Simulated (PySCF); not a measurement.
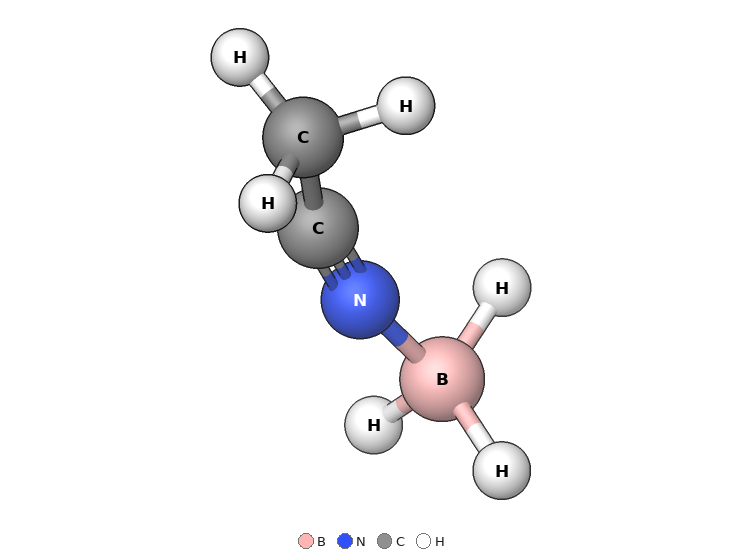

Geometry: a frame of a GFN2-xTB molecular-dynamics simulation, not a minimum. Method: PBE0/def2-SVPD, gas phase (PySCF 2.14.0). Excitations: vertical, linear response.

What does the calculation give?

The species is C₂H₆BN (`[BH3-][N+]#CC`).
- dipole moment: 6.74 D
- HOMO energy (Kohn–Sham orbital): −7.36 eV
- LUMO energy (Kohn–Sham orbital): −1.04 eV
- HOMO–LUMO gap: 6.32 eV
- mean static polarisability: 57.0 bohr³
- lowest vertical singlet excitation: 4.96 eV
- its oscillator strength: 0.010
- brightest of the 5 lowest singlets: 6.69 eV
- its oscillator strength: 0.22

Cost: the TDDFT PBE0/def2-SVPD run behind this (10 atoms in its input) needed 18 s on one thread (processor not recorded).
